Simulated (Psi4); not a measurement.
## AlHClO: field calculation

AlHClO, multiplicity 2, SMILES [O][AlH][Cl], computed with ZAPT2/6-311G, ROHF, in an applied electric field (Psi4 1.11).

The run did not end well. The geometry comes from this level: PBE0-D4/def2-TZVP.

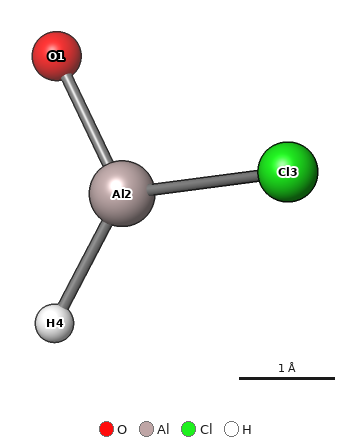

**Figure 1.** The structure as given in the input (ball-and-stick view, seen at a tilt; atoms are numbered from 1 in the order of the input). Sticks mark near contacts. Bond lengths as drawn: Al–Cl 2.08 Å, Al–H 1.57 Å and Al–O 1.73 Å.

Input (job.inp)
```
memory 1.6 GB

molecule {
  0 2
  O
  Al 1 1.728839
  Cl 2 2.081275 1 116.23914
  H 2 1.565801 1 118.76439 3 179.99791
  units angstrom
  symmetry c1
  no_reorient
  no_com
}

set globals {
  basis          6-311G
  reference      rohf
  scf_type       direct
  perturb_h      true
  perturb_with   dipole
  perturb_dipole [0.0, 0.005, 0.0]
}

energy("zapt2")
print_variables()
```

Machine: 1 thread of Intel Xeon (Granite Rapids), 16 GiB of memory available, shared host.

Command:
```bash
psi4 job.inp job.out -n 1
```

What the program printed
```
Psi4 1.11 release

   => Loading Basis Set <=

    Name: 6-311G
    Role: ORBITAL
    Keyword: BASIS

         ---------------------------------------------------------
                                   SCF
                             ROHF Reference
                        1 Threads,   1525 MiB Core
         ---------------------------------------------------------

  ==> Geometry <==

    Molecular point group: c1
    Full point group: C1

    Geometry (in Angstrom), charge = 0, multiplicity = 2:

       Center              X                  Y                   Z               Mass
    ------------   -----------------  -----------------  -----------------  -----------------
         O           -0.000000639117     0.809302762117    -1.795765419030    15.994914619570
         AL          -0.000000639117     0.809302762117    -0.066926419030    26.981538530000
         CL          -0.000000639117    -1.057510498216     0.853244150305    34.968852682000
         H            0.000049429388     2.181893197278     0.686551030133     1.007825032230

  Running in c1 symmetry.

  Rotational constants: A =      0.84195  B =      0.13001  C =      0.11262 [cm^-1]
  Rotational constants: A =  25241.05585  B =   3897.57791  C =   3376.23866 [MHz]
  Nuclear repulsion =  118.901932460195411

  Charge       = 0
  Multiplicity = 2
  Electrons    = 39
  Nalpha       = 20
  Nbeta        = 19

  ==> Algorithm <==

  SCF Algorithm Type is DIRECT.
  DIIS enabled.
  MOM disabled.
  Fractional occupation disabled.
  Guess Type is SAD.
  Energy threshold   = 1.00e-08
  Density threshold  = 1.00e-08
  Integral threshold = 1.00e-12

  ==> Primary Basis <==

  Basis Set: 6-311G
    Blend: 6-311G
    Number of shells: 32
    Number of basis functions: 58
    Number of Cartesian functions: 58
    Spherical Harmonics?: true
    Max angular momentum: 1

   => Loading Basis Set <=

    Name: (6-311G AUX)
    Role: JKFIT
    Keyword: DF_BASIS_SCF

  Starting with a DF guess...

  ==> Integral Setup <==

  DFHelper Memory: AOs need 0.010 GiB; user supplied 1.118 GiB.
  SCF_SUBTYPE=INCORE selected. In-core MEM_DF algorithm will be used.
  Using in-core AOs.

  ==> MemDFJK: Density-Fitted J/K Matrices <==

    J tasked:                   Yes
    K tasked:                   Yes
    wK tasked:                   No
    Memory [MiB]:              1144
    Algorithm:                 Core
    Schwarz Cutoff:           1E-12
    Mask sparsity (%):       8.2640
    Fitting Condition:        1E-10

   => Auxiliary Basis Set <=

  Basis Set: (6-311G AUX)
    Blend: CC-PVTZ-JKFIT
    Number of shells: 109
    Number of basis functions: 351
    Number of Cartesian functions: 421
    Spherical Harmonics?: true
    Max angular momentum: 4

  Perturbing V by 0.005000 mu(y).
  Minimum eigenvalue in the overlap matrix is 2.3507040662E-02.
  Reciprocal condition number of the overlap matrix is 5.7787160335E-03.
    Using symmetric orthogonalization.

  ==> Pre-Iterations <==

  SCF Guess: Superposition of Atomic Densities via on-the-fly atomic UHF (no occupation information).

   -------------------------
    Irrep   Nso     Nmo
   -------------------------
     A         58      58
   -------------------------
    Total      58      58
   -------------------------

  ==> Iterations <==

                           Total Energy        Delta E     RMS |[F,P]|

   @DF-ROHF iter SAD:  -775.79306111114272   -7.75793e+02   0.00000e+00
   @DF-ROHF iter   1:  -776.41383818274835   -6.20777e-01   9.38209e-03 DIIS
   @DF-ROHF iter   2:  -775.85610921319699    5.57729e-01   1.82002e-02 DIIS
   @DF-ROHF iter   3:  -776.81683479333833   -9.60726e-01   4.07452e-03 DIIS
   @DF-ROHF iter   4:  -776.87022943857960   -5.33946e-02   2.01077e-03 DIIS
   @DF-ROHF iter   5:  -776.88109841342680   -1.08690e-02   8.87444e-04 DIIS
   @DF-ROHF iter   6:  -776.88486444331124   -3.76603e-03   1.42179e-04 DIIS
   @DF-ROHF iter   7:  -776.88497816232939   -1.13719e-04   6.94406e-05 DIIS
   @DF-ROHF iter   8:  -776.88502202367044   -4.38613e-05   3.57045e-05 DIIS
   @DF-ROHF iter   9:  -776.88504009431949   -1.80706e-05   2.44252e-05 DIIS
   @DF-ROHF iter  10:  -776.88505631240548   -1.62181e-05   1.66278e-05 DIIS
   @DF-ROHF iter  11:  -776.88506803815051   -1.17257e-05   7.61514e-06 DIIS
   @DF-ROHF iter  12:  -776.88507090855978   -2.87041e-06   2.14879e-06 DIIS
   @DF-ROHF iter  13:  -776.88507101373830   -1.05179e-07   4.84088e-07 DIIS
   @DF-ROHF iter  14:  -776.88507101647440   -2.73610e-09   1.43009e-07 DIIS
   @DF-ROHF iter  15:  -776.88507101664050   -1.66096e-10   5.05823e-08 DIIS
   @DF-ROHF iter  16:  -776.88507101665982   -1.93268e-11   1.86108e-08 DIIS
   @DF-ROHF iter  17:  -776.88507101666312   -3.29692e-12   5.93691e-09 DIIS

  DF guess converged.

  ==> DirectJK: Integral-Direct J/K Matrices <==

    J tasked:                  Yes
    K tasked:                  Yes
    wK tasked:                  No
    Integrals threads:           1
    Screening Type:           CSAM
    Screening Cutoff:        1E-12
    Incremental Fock:           No

   @ROHF iter  18:  -776.88511082157061   -7.76885e+02   1.04329e-06 DIIS
   @ROHF iter  19:  -776.88511082557432   -4.00371e-09   1.82654e-07 DIIS
   @ROHF iter  20:  -776.88511082574723   -1.72918e-10   9.05171e-08 DIIS
   @ROHF iter  21:  -776.88511082577236   -2.51248e-11   2.11292e-08 DIIS
   @ROHF iter  22:  -776.88511082577452   -2.16005e-12   1.11038e-08 DIIS
   @ROHF iter  23:  -776.88511082577645   -1.93268e-12   5.96538e-09 DIIS
  Energy and wave function converged.

  ==> Post-Iterations <==

    Orbital Energies [Eh]
    ---------------------

    Doubly Occupied:

       1A   -104.839797     2A    -58.582889     3A    -20.602124
       4A    -10.567615     5A     -8.035446     6A     -8.032518
       7A     -8.032302     8A     -4.997041     9A     -3.313025
      10A     -3.311281    11A     -3.310666    12A     -1.276065
      13A     -1.105931    14A     -0.625888    15A     -0.544558
      16A     -0.539036    17A     -0.518224    18A     -0.481825
      19A     -0.472283

    Singly Occupied:

      20A     -0.254048

    Virtual:

      21A      0.028615    22A      0.078648    23A      0.092128
      24A      0.112498    25A      0.152196    26A      0.220664
      27A      0.256373    28A      0.307997    29A      0.436120
      30A      0.452364    31A      0.474490    32A      0.497773
      33A      0.777002    34A      0.781841    35A      0.816089
      36A      1.012180    37A      1.018308    38A      1.113595
      39A      1.149560    40A      1.406806    41A      2.477789
      42A      2.483130    43A      2.510814    44A      2.680688
      45A      4.458758    46A      5.303312    47A      5.335843
      48A      5.380679    49A      8.545255    50A      8.605467
      51A      8.654480    52A     10.220069    53A     26.291188
      54A     26.339050    55A     26.429927    56A     51.378544
      57A    122.579891    58A    219.048160

    Final Occupation by Irrep:
              A
    DOCC [    19 ]
    SOCC [     1 ]
    NA   [    20 ]
    NB   [    19 ]

  @ROHF Final Energy:  -776.88511082577645

   => Energetics <=

    Nuclear Repulsion Energy =            118.9019324601954111
    One-Electron Energy =               -1312.5584186561250135
    Two-Electron Energy =                 416.7713753701531232
    Total Energy =                       -776.8851108257764508

Computation Completed

Properties will be evaluated at   0.000000,   0.000000,   0.000000 [a0]

Properties computed using the SCF density matrix

 Multipole Moments:

 ------------------------------------------------------------------------------------
     Multipole            Electronic (a.u.)      Nuclear  (a.u.)        Total (a.u.)
 ------------------------------------------------------------------------------------

 L = 1.  Multiply by 2.5417464519 to convert [e a0] to [Debye]
 Dipole X            :         -0.0000844            0.0000475           -0.0000369
 Dipole Y            :         -1.6324792            2.2668639            0.6343847
 Dipole Z            :          0.5995148           -0.0840271            0.5154877
 Magnitude           :                                                    0.8174176

 ------------------------------------------------------------------------------------

	total time  =          1 seconds =       0.02 minutes
 MINTS: Wrapper to libmints.

   Calculation information:
      Number of threads:                 1
      Number of atoms:                   4
      Number of AO shells:              32
      Number of SO shells:              32
      Number of primitives:             66
      Number of atomic orbitals:        58
      Number of basis functions:        58

      Number of irreps:                  1
      Integral cutoff                 1.00e-12
      Number of functions per irrep: [  58 ]

 OEINTS: Overlap, kinetic, potential, dipole, and quadrupole integrals
         stored in file 35.

      Computing two-electron integrals...done
      Computed 634863 non-zero two-electron integrals.
        Stored in file 33.

         ---------------------------------------------------------
                          Configuration Interaction
                            (a 'D E T C I' module)

         ---------------------------------------------------------

Warning: iopen=0,opentype!=closed. Making iopen=1

   ==> Parameters <==

    EX LEVEL       =       39      H0 BLOCKSIZE  =        1
    VAL EX LEVEL   =        0      H0 GUESS SIZE =        1
    H0COUPLINGSIZE =        0      H0 COUPLING   =       NO
    MAXITER        =       24      NUM PRINT     =       20
    NUM ROOTS      =        1      ICORE         =        1
    PRINT LVL      =        1      FCI           =      YES
    R CONV         = 1.00e-04      MIXED         =      YES
    E CONV         = 1.00e-06      MIXED4        =      YES
    R4S            =       NO      REPL OTF      =       NO
    DIAG METHOD    =      SEM      FOLLOW ROOT   =        0
    PRECONDITIONER = DAVIDSON      UPDATE        = DAVIDSON
    S              =   0.5000      Ms0           =       NO
    GUESS VECTOR   =     UNIT      OPENTYPE      = HIGHSPIN
    COLLAPSE SIZE  =        1      HD AVG        = ORB_ENER
MPN options:
    MPN            =      YES      MPN SCHMIDT   =       NO
    ZAPTN          =      YES      MPN WIGNER    =      YES
    PERT Z         =   1.0000
    MAX NUM VECS   =        2      REF SYM       =     AUTO
    IOPEN        =      YES

    EX ALLOW       =  1  1  1  1  1  1  1  1  1  1  1  1  1  1  1  1  1  1  1  1  1  1  1  1  1  1  1  1  1  1  1  1  1  1  1  1  1  1  1
    STATE AVERAGE  =  0(1.00)

   ==> CI Orbital and Space information <==

   ------------------------------------
               Space    Total     A
   ------------------------------------
                 Nso       58    58
                 Nmo       58    58
               Ndocc       19    19
               Nsocc        1     1
   ------------------------------------
              CI Spaces
   ------------------------------------
        Dropped DOCC        0     0
              Active       58    58
        Dropped UOCC        0     0
   ------------------------------------

   ==> Setting up CI strings <==
```

What the run reported

- outcome: stopped at the time limit
- wall time: 90 s
- peak memory: 0.17 GiB

Diagnosis

The run was cut off by its time limit, so the output is incomplete.
